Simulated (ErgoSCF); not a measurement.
# PBE0/Ahlrichs pVDZ (Cartesian functions) run of PH3S (phosphinothious acid)

Aim: the energy difference between two shapes of PH3S (phosphinothious acid) at PBE0/Ahlrichs pVDZ (Cartesian functions), from 2 runs. 

Program for the calculation: ErgoSCF 3.8.

6 further runs of the same task are left out: 4 that didn't finish, 2 set aside as unsound or not needed.

## Step 1: The structure to begin with

PH3S: 5 atoms, total charge 0, spin state singlet. As SMILES, `PS`. Geometry: relaxed at GFN2-xTB. This is one conformer, not always the lowest.

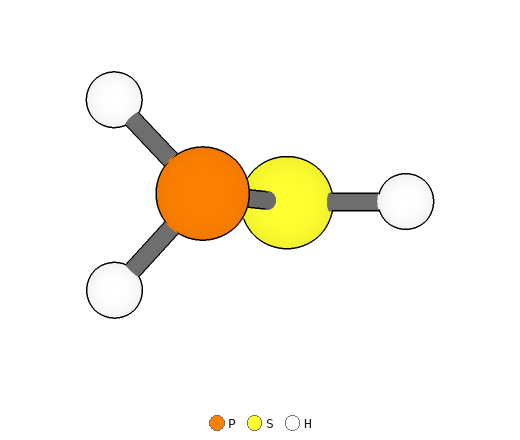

The structure, seen from a chosen angle (phosphorus orange, sulfur yellow, hydrogen white).

## Step 2: A single-point energy at PBE0/Ahlrichs pVDZ (Cartesian functions)

File geom.xyz:

```xyz
5
H3PS
P     -0.491890    -0.474610     0.436120
S      0.767680     0.938370    -0.446980
H      0.270100    -1.588430     0.080650
H     -1.328280    -0.633800    -0.670440
H      0.782390     1.758470     0.600650
```

Launch:

```console
ergo -m geom.xyz -e 'set_nthreads(1)' -e 'tmpdir = "."' -e 'use_6_d_functions = 1' -e 'XC.type = "Turbo"' -e 'scf.output_mulliken_pop = 1' -e 'scf.convergence_threshold = 1e-06' -e 'scf.max_number_of_iterations = 80' -e 'basis = "Ahlrichs-pVDZ"' -e 'run "PBE0"'
```

Log:

```text
[...]
INMA  use_6_d_functions := 1
[...]
INSC Energy   1 =       -376.96581286877
[...]
INDE PURIFICATION CONVERGED after 44 iterations
[...]
INDE PURIFICATION CONVERGED after 37 iterations
[...]
INDE PURIFICATION CONVERGED after 32 iterations
[...]
INDE PURIFICATION CONVERGED after 32 iterations
[...]
INDE E(LUMO) - E(HOMO) <=          0.31030080314 =          8.44371504713 eV
[...]
INSC Energy  13 =       -740.85066296179  ( diff     -0.000000000810246 )
[...]
RESC CONVERGED after  13 iterations.
RESC FINAL ENERGY:       -740.85066296179
[...]
INSC SCF: dipole_moment_x [atomic units] =      -0.12819289
INSC SCF: dipole_moment_y [atomic units] =      -0.11332434
INSC SCF: dipole_moment_z [atomic units] =       0.13841683
[...]
```

Run time: 17 s. Hardware: 1 thread of Intel Xeon at 2.50GHz (Skylake/Cascade Lake), shared host; peak memory 0.27 GiB.

## Step 3: The distorted shape at the same level

File molecule.xyz:

```xyz
5

P     -0.559076    -0.295295     0.495101
S      0.946272     0.914356    -0.392688
H      0.285867    -1.606216     0.119140
H     -1.229398    -0.626136    -0.605688
H      0.729017     1.795167     0.652718
```

Launch:

```console
ergo -m molecule.xyz -e 'set_nthreads(1)' -e 'scf.convergence_threshold = 1e-06' -e 'scf.output_mulliken_pop = 1' -e 'basis = "Ahlrichs-pVDZ"' -e 'scf.max_number_of_iterations = 80' -e 'tmpdir = "."' -e 'use_6_d_functions = 1' -e 'XC.type = "Turbo"' -e 'run "PBE0"'
```

Log:

```text
[...]
INMA  use_6_d_functions := 1
[...]
INSC Energy   1 =       -376.27650744113
[...]
INDE PURIFICATION CONVERGED after 41 iterations
[...]
INDE PURIFICATION CONVERGED after 37 iterations
[...]
INDE PURIFICATION CONVERGED after 32 iterations
[...]
INDE PURIFICATION CONVERGED after 32 iterations
[...]
INDE E(LUMO) - E(HOMO) <=          0.28583221716 =          7.77789089987 eV
[...]
INSC Energy  14 =       -740.83238613971  ( diff     -0.000000000042519 )
[...]
RESC CONVERGED after  14 iterations.
RESC FINAL ENERGY:       -740.83238613971
[...]
INSC SCF: dipole_moment_x [atomic units] =      -0.26982229
INSC SCF: dipole_moment_y [atomic units] =       0.01298063
INSC SCF: dipole_moment_z [atomic units] =       0.10195975
[...]
```

Run time: 16 s. Hardware: 1 thread of Intel Xeon at 2.50GHz (Skylake/Cascade Lake), shared host; peak memory 0.27 GiB.

## Step 4: What came out

Level: PBE0/Ahlrichs pVDZ (Cartesian functions).

```
                              quantity          value
             first shape: total energy  -740.85066 Eh
            first shape: dipole moment         0.56 D
         distorted shape: total energy  -740.83239 Eh
        distorted shape: dipole moment         0.73 D
energy change with the atoms displaced       0.497 eV
```

**Reading.** With the atoms displaced the energy rises by 0.50 eV (11.5 kcal/mol). The first shape isn't relaxed at this level, so the change isn't measured from a minimum. Mulliken charges (distorted shape) run from -0.20 on S2 to +0.10 on H5.
